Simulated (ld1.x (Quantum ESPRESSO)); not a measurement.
# An ultrasoft potential for Ta, from input to tests

Aim: build the potential from the settings below, then test how well it stands in for the atom: other configurations, scattering, ghost states and the plane-wave cutoff that it needs.

Method: ld1.x (Quantum ESPRESSO) 7.5, PBE, scalar-relativistic.

**1. Starting point**

Typed settings, in words:

```json
{
 "element": "tantalum (Ta, Z = 73)",
 "type": "ultrasoft",
 "frozen core": "[Xe] 4f14",
 "valence charge": "5",
 "reference configuration": "5d2 6s0 6p0 (charge +3)",
 "partial waves": "6s (bound, empty): rcut 2.30, rcutus 2.90 bohr; 6s channel at -0.45 Ry: rcut 2.30, rcutus 2.90 bohr; 6p (bound, empty): rcut 2.00, rcutus 2.45 bohr; 6p channel at 0.8 Ry: rcut 2.00, rcutus 2.45 bohr; 5d (bound): rcut 1.15, rcutus 1.55 bohr; 5d channel at -1.05 Ry: rcut 1.15, rcutus 1.55 bohr",
 "local potential": "all-electron potential smoothed inside 2.75 bohr (lloc = -1)",
 "core correction": "not asked for",
 "augmentation charge": "PSQ, inside the norm-conserving radii"
}
```

The nodes and maxima of the atom's own shells, from an earlier all-electron run, set the scale for the radii.

All-electron outer shells of the reference configuration (PBE, scalar-relativistic, ld1.x):

```tsv
shell	level (eV)	outermost node (bohr)	outermost maximum (bohr)
4f	-52.86	–	0.44
5d	-29.13	0.65	1.51
6s	-27.18	1.30	2.45
6p	-20.10	1.53	2.96
5f	-9.76	0.93	3.85
```

**2. Generating the potential**

Ta.in reads:

```
 &input
   title='Ta', zed=73., rel=1, dft='PBE', iswitch=3,
   config='[Xe] 4f14 5d2 6s0 6p0',
   nld=3, rlderiv=3.15, eminld=-4.0, emaxld=5.0, deld=0.02
 /
 &inputp
   pseudotype=3, tm=.true., lloc=-1, rcloc=2.75,
   nlcc=.false.,
   which_augfun='PSQ', rmatch_augfun_nc=.true.,
   file_pseudopw='Ta.UPF', file_wfcaegen='ae.wfc', file_wfcncgen='nc.wfc', file_beta='beta', file_chi='chi', file_wfcusgen='us.wfc'
 /
6
6S  1  0   0.00   0.00  2.30  2.90  0.0
6S  1  0   0.00  -0.45  2.30  2.90  0.0
6P  2  1   0.00   0.00  2.00  2.45  0.0
6P  2  1   0.00   0.80  2.00  2.45  0.0
5D  3  2   2.00   0.00  1.15  1.55  0.0
5D  3  2   0.00  -1.05  1.15  1.55  0.0
 &test
   configts(1)='5d2 6s0 6p0'
 /
```

The run is started by

```bash
$ ld1.x < Ta.in > Ta.out
```

What the program wrote to Ta.out (without the banner and most projector matrices):

```text
     Program LD1 v.7.5
     --------------------------- All-electron run ----------------------------

     Ta
     scalar relativistic calculation

     atomic number is 73.00
     dft =PBE   lsd =0 sic =0 latt =0  beta=0.20 tr2=1.0E-14
     Exchange-correlation= PBE
                           (   1   4   3   4   0   0   0)
     mesh =1273 r(mesh) = 100.43799 a.u. xmin = -7.00 dx = 0.01250
     1 Ry =  13.60569312 eV, c = 137.03599908

     n l     nl                  e(Ry)          e(Ha)          e(eV)
     1 0     1S 1( 2.00)     -4953.8441     -2476.9221    -67400.4832
     2 0     2S 1( 2.00)      -852.8339      -426.4169    -11603.3960
     2 1     2P 1( 6.00)      -747.5559      -373.7779    -10171.0158
     3 0     3S 1( 2.00)      -196.9659       -98.4830     -2679.8582
     3 1     3P 1( 6.00)      -165.6584       -82.8292     -2253.8973
     4 0     4S 1( 2.00)       -41.8079       -20.9040      -568.8260
     4 1     4P 1( 6.00)       -31.5404       -15.7702      -429.1289
     3 2     3D 1(10.00)      -129.1536       -64.5768     -1757.2249
     5 0     5S 1( 2.00)        -7.4259        -3.7129      -101.0343
     5 1     5P 1( 6.00)        -4.9350        -2.4675       -67.1439
     4 2     4D 1(10.00)       -18.4035        -9.2017      -250.3921
     4 3     4F 1(14.00)        -3.8855        -1.9427       -52.8647
     5 2     5D 1( 2.00)        -2.1409        -1.0704       -29.1284
     6 0     6S 1( 0.00)        -1.9976        -0.9988       -27.1786
     6 1     6P 1( 0.00)        -1.4776        -0.7388       -20.1042

     final scf error:  6.5E-15 reached in  34 iterations

     Etot =  -31205.670024 Ry,  -15602.835012 Ha, -424574.770038 eV

     Ekin =   34292.773565 Ry,   17146.386783 Ha,  466576.953468 eV
     Encl =  -76931.078606 Ry,  -38465.539303 Ha,-1046700.647133 eV
     Eh   =   12061.327683 Ry,    6030.663841 Ha,  164102.723106 eV
     Exc  =    -628.692666 Ry,    -314.346333 Ha,   -8553.799479 eV

     normalization and overlap integrals

     s(1S/1S) =  1.000000  <r> =   0.0187  <r2> =    0.0005  r(max) =   0.0116
     s(2S/2S) =  1.000000  <r> =   0.0789  <r2> =    0.0074  r(max) =   0.0670
     s(2P/2P) =  1.000000  <r> =   0.0706  <r2> =    0.0061  r(max) =   0.0549
     s(3S/3S) =  1.000000  <r> =   0.2048  <r2> =    0.0479  r(max) =   0.1891
     s(3P/3P) =  1.000000  <r> =   0.2049  <r2> =    0.0487  r(max) =   0.1868
     s(4S/4S) =  1.000000  <r> =   0.4587  <r2> =    0.2376  r(max) =   0.4315
     s(4P/4P) =  1.000000  <r> =   0.4877  <r2> =    0.2706  r(max) =   0.4480
     s(3D/3D) =  1.000000  <r> =   0.1856  <r2> =    0.0404  r(max) =   0.1529
     s(5S/5S) =  1.000000  <r> =   1.0962  <r2> =    1.3495  r(max) =   0.9847
     s(5P/5P) =  1.000000  <r> =   1.2778  <r2> =    1.8469  r(max) =   1.1158
     s(4D/4D) =  1.000000  <r> =   0.5231  <r2> =    0.3173  r(max) =   0.4593
     s(4F/4F) =  1.000000  <r> =   0.6372  <r2> =    0.5151  r(max) =   0.4424
     s(5D/5D) =  1.000000  <r> =   1.8424  <r2> =    3.9315  r(max) =   1.5061
     s(6S/6S) =  1.000000  <r> =   2.6919  <r2> =    8.0766  r(max) =   2.4523
     s(6P/6P) =  1.000000  <r> =   3.2458  <r2> =   11.7444  r(max) =   2.9581

     ------------------------ End of All-electron run ------------------------

     --------------------- Generating US pseudopotential ---------------------

      Generating local potential from pseudized AE potential:
      Matching radius rcloc =   2.7500

      Local pseudo, rcloc= 2.744 Estimated cut-off energy=     3.01 Ry
      Wfc-us  6S rcutus= 2.885  Estimated cut-off energy=     5.78 Ry
      Wfc-us  6S rcutus= 2.885  Estimated cut-off energy=   151.74 Ry
      Wfc-us  6P rcutus= 2.422  Estimated cut-off energy=    11.77 Ry
      Wfc-us  6P rcutus= 2.422  Estimated cut-off energy=    14.84 Ry
      Wfc-us  5D rcutus= 1.544  Estimated cut-off energy=    46.65 Ry
      Wfc-us  5D rcutus= 1.544  Estimated cut-off energy=    48.77 Ry

     Q pseudized with Bessel functions
     Expected ecutrho=     291.3840 due to l1=  2   l2=  2

     ------------------- End of pseudopotential generation -------------------

     [... the all-electron block is printed once more ...]


     Computing logarithmic derivative in   3.16866

       Warning: n=2, l=1 expected 0 nodes, found 1
       Setting wfc to zero for this iteration
       (This warning will only be printed once per wavefunction)

       Zero norm: self consistency problem; state:  3 (l=  1, j=0.0)
     Computing logarithmic derivative in   3.16866
     Computing the partial wave expansion
     R is outside the sphere for l=    0 j= 0.00
     R is outside the sphere for l=    0 j= 0.00
     R is outside the sphere for l=    1 j= 0.00
     R is outside the sphere for l=    1 j= 0.00
     R is outside the sphere for l=    2 j= 0.00
     R is outside the sphere for l=    2 j= 0.00

     ---------------------- Testing the pseudopotential ----------------------

     Ta
     scalar relativistic calculation

     atomic number is 73.00   valence charge is  5.00
     dft =PBE   lsd =0 sic =0 latt =0  beta=0.20 tr2=1.0E-14
     mesh =1273 r(mesh) = 100.43799 xmin = -7.00 dx = 0.01250

     n l     nl             e AE (Ry)        e PS (Ry)    De AE-PS (Ry)
     3 2     5D   1( 2.00)       -2.14090       -2.14090        0.00000
     1 0     6S   1( 0.00)       -1.99759       -1.99759        0.00000
     2 1     6P   1( 0.00)       -1.47763       -1.47763        0.00000

     eps = 1.5E-15  iter =  3

     Etot =  -31205.670024 Ry,  -15602.835012 Ha, -424574.770038 eV
     Etotps =    -5.936356 Ry,      -2.968178 Ha,     -80.768234 eV

     Ekin =       7.728956 Ry,       3.864478 Ha,     105.157802 eV
     Encl =     -11.371759 Ry,      -5.685880 Ha,    -154.720669 eV
     Ehrt =       1.961071 Ry,       0.980536 Ha,      26.681735 eV
     Ecxc =      -1.086417 Ry,      -0.543209 Ha,     -14.781459 eV
     Epseu=      -3.168206 Ry,      -1.584103 Ha,     -43.105643 eV

     ---------------------- End of pseudopotential test ----------------------
```

Wall time 1.1 s (1 thread of Neoverse-V1, shared host). (Generation and the later configuration tests together.)

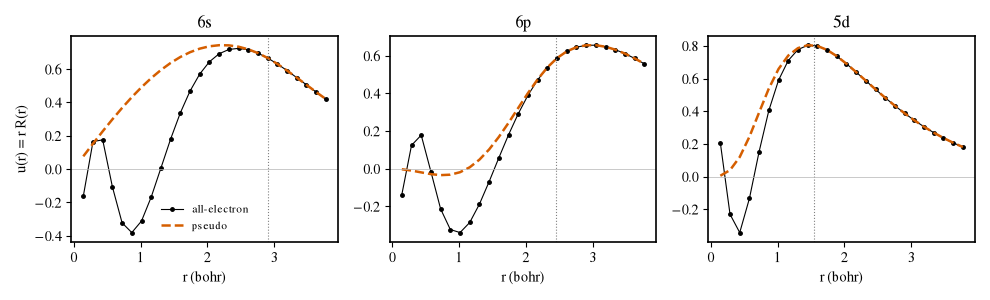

All-electron and pseudo partial waves (6s, 6p, 5d), with the matching radii dotted. The curves join 26 sampled radii, too few to resolve the innermost nodes.

**3. Configuration tests**

Ta.test.in reads:

```
 &input
   title='Ta', zed=73., rel=1, dft='PBE', iswitch=2,
   config='[Xe] 4f14 5d2 6s0 6p0'
 /
 &test
   file_pseudo='Ta.UPF', nconf=8,
   configts(1)='5d2 6s0 6p0',
   configts(2)='5d3 6s2 6p0',
   configts(3)='5d3 6s1 6p0',
   configts(4)='5d3 6s0 6p0',
   configts(5)='5d4 6s1 6p0',
   configts(6)='5d2 6s2 6p1',
   configts(7)='5d4 6s0 6p0',
   configts(8)='5d3 6s0 6p1'
 /
```

The run is started by

```bash
$ ld1.x < Ta.test.in > Ta.test.out
```

Ta.test.out, the pseudopotential blocks, each with the warnings that came before it:

```text
     Warning: n=2, l=1 expected 0 nodes, found 1
     ---------------------- Testing the pseudopotential ----------------------

     Ta
     scalar relativistic calculation

     atomic number is 73.00   valence charge is  5.00
     dft =PBE   lsd =0 sic =0 latt =0  beta=0.20 tr2=1.0E-14
     mesh =1273 r(mesh) = 100.43799 xmin = -7.00 dx = 0.01250

     n l     nl             e AE (Ry)        e PS (Ry)    De AE-PS (Ry)
     3 2     5D   1( 2.00)       -2.14090       -2.14090        0.00000
     1 0     6S   1( 0.00)       -1.99759       -1.99759        0.00000
     2 1     6P   1( 0.00)       -1.47763       -1.47763        0.00000

     eps = 1.5E-15  iter =  3

     Etot =  -31205.670024 Ry,  -15602.835012 Ha, -424574.770038 eV
     Etotps =    -5.936356 Ry,      -2.968178 Ha,     -80.768234 eV

     Ekin =       7.728956 Ry,       3.864478 Ha,     105.157802 eV
     Encl =     -11.371759 Ry,      -5.685880 Ha,    -154.720669 eV
     Ehrt =       1.961071 Ry,       0.980536 Ha,      26.681735 eV
     Ecxc =      -1.086417 Ry,      -0.543209 Ha,     -14.781459 eV
     Epseu=      -3.168206 Ry,      -1.584103 Ha,     -43.105643 eV

     ---------------------- End of pseudopotential test ----------------------
```

7 tests gave no usable energy difference (5d3 6s2 6p0; 5d3 6s1 6p0; 5d3 6s0 6p0; 5d4 6s1 6p0; others); the test run stopped with "negative rho".

**4. Logarithmic derivatives**

Taken from the files of the generation run. The phase is arctan(r·u′/u) with u = r·R, unwrapped, with energies in Ry. A pole is an energy at which the radial function vanishes at the test radius. The pseudo phase is shifted by a multiple of π to meet the all-electron one at the reference energy. Levels narrower than the energy grid can be missing from the poles. Left out: s, where the overlap operator is not positive , so their phases aren't trusted. The last column is the largest difference on the grid between −1 and +1 Ry.

```tsv
channel	radius (bohr)	reference (Ry)	poles AE	poles PS	window around the reference with phases within 0.05 rad (Ry)	largest difference near zero (rad)
p	3.17	-1.48	0.20	-2.95, 0.20	-2.8 to 2.7	0.001
d	3.17	-2.14	-1.93, 2.34	-1.93, 2.35	the whole range	0.000
```

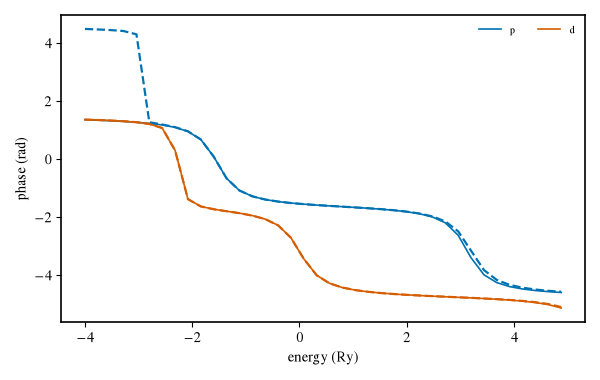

All-electron (solid) and pseudo (dashed) phases against energy.

**5. Cutoff and ghost test in a Bessel basis**

A separate test, outside the generator: the pseudo-atom's Hamiltonian at the reference potential is diagonalised in spherical Bessel functions j_l(qr) that vanish at 20 bohr, with q² up to the cutoff.

No cutoffs are read. The overlap operator is not positive in s (lowest eigenvalue -0.305), so the test is not defined there. Ghost test: ghost state, bound below the all-electron valence or empty levels of the same l: p at -40.2 eV (s not tested).

**6. What came out**

| quantity | value |
| --- | --- |
| cutoffs | not determined |
| bound ghosts | p at -40.19 eV |
| configuration tests | no usable energy difference |
| largest phase difference near zero energy, channels read | 0.001 rad |
| lowest eigenvalue of the overlap (Bessel basis) | -0.305 (s) |
| density cutoff estimated by the generator | 291 Ry |

A bound ghost (p) makes it unfit for use: electrons can fall into a state that the atom doesn't have. The overlap operator is not positive definite in s, so a plane-wave run would break down once the basis is large enough. The test run broke off, so later configurations gave nothing; no test gave an energy difference. No cutoffs are read. Near zero energy the phases of the channels with partial waves that could be evaluated agree within 0.001 rad. The pseudo curves have a pole with no partner nearby in the atom's: p at -2.95 Ry.
